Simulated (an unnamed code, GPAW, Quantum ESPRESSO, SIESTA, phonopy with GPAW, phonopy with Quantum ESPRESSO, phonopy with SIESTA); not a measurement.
Consider HfO2.

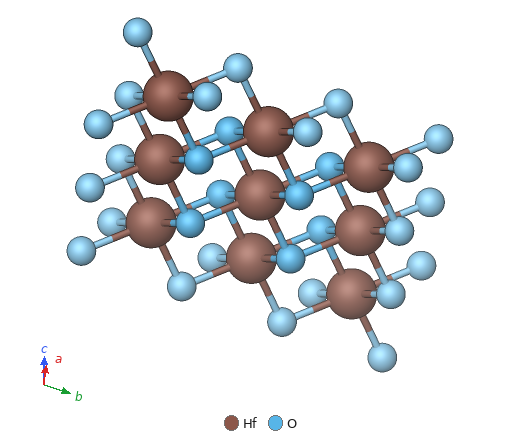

The structure (hafnium brown, oxygen blue). 2×2×1 cells are drawn. Some periodic images of atoms are drawn too.

The cell holds 3 atoms: 1 Hf and 2 O. Its edges and angles: a = 3.196 Å, b = 3.196 Å, c = 28.308 Å, α = 90.0°, β = 90.0°, γ = 120.0°. Vacuum lies along c.

```xyz
3
Lattice="3.1957 0.0000 0.0000 -1.5978 2.7675 0.0000 0.0000 0.0000 28.3080" Properties=species:S:1:pos:R:3
Hf    0.0000    0.0000   10.0000
O     0.0000    1.8450   10.9543
O     1.5978    0.9225    9.0457
```

Method: DFT LDA, scalar-relativistic, plane waves, PAW (unnamed code). Settings: cutoff 420 eV, 9×9×1 k-mesh, fixed occupations. Values taken over the cell's volume include its vacuum.

Question: Give the Born charge (rows field, columns displacement) at this level of theory.

Neutrality makes the Born charges add up to zero. The most electronegative element, O, alone carries negative charge. Symmetry leaves 2 kinds of site among the 3 atoms, and equivalent atoms share their principal values. Mean Born charge (rows field, columns displacement): Hf1 4.40, O2 -2.20 e.

Born charge (rows field, columns displacement) (e), principal values of the symmetric part by kind of site:

```tsv
atom	atoms with these values	low	middle	high	mean
Hf1	1	0.90	6.15	6.15	4.40
O2	2	-3.08	-3.08	-0.45	-2.20
```

In full for O2:

```
-3.08  0.00  0.00
 0.00 -3.08  0.00
 0.00  0.00 -0.45
```

Cost of the run (unnamed code, DFPT phonons, LDA, HfO2, 3 atoms, k-mesh 9×9×1, cutoff 420 eV): 64 s of wall time on 2 threads of Arm Neoverse V2, shared host.

[Host names and launcher messages were left out of these logs when they were recorded.]

[Logs are printed without paths, hosts, clocks, repeated set-up lines and the standing remarks that a program may print on its own settings, such as how far it seeks lower states.]

[Hosts, paths, dates, database ids (printed as entryN), source tags and the programs' standing remarks are cut or masked in the printed files.]

[This study's Quantum ESPRESSO runs used version 7.5.]
